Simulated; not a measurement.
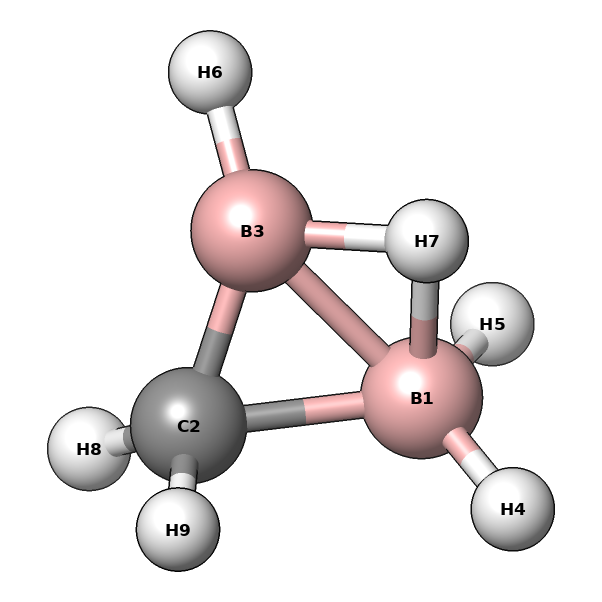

Atoms carry their numbers in the input. The computed structure is the end point of a PBE0-D4/def2-TZVP optimisation. No frequency run is at hand to confirm it as a minimum.

List the bonds and their lengths.

| bond | length (Å) |
| --- | --- |
| B1–C2 | 1.678 |
| B1–B3 | 1.749 |
| B1–H4 | 1.191 |
| B1–H5 | 1.204 |
| B1–H7 | 1.412 |
| C2–B3 | 1.477 |
| C2–H8 | 1.085 |
| C2–H9 | 1.085 |
| B3–H6 | 1.186 |
| B3–H7 | 1.309 |

Time and hardware: a run of the PBE0-D4/def2-TZVP calculation behind this (9 atoms in its input) needed 38 s of wall time on 2 threads of AMD EPYC. The host was shared, and the program was a development build.
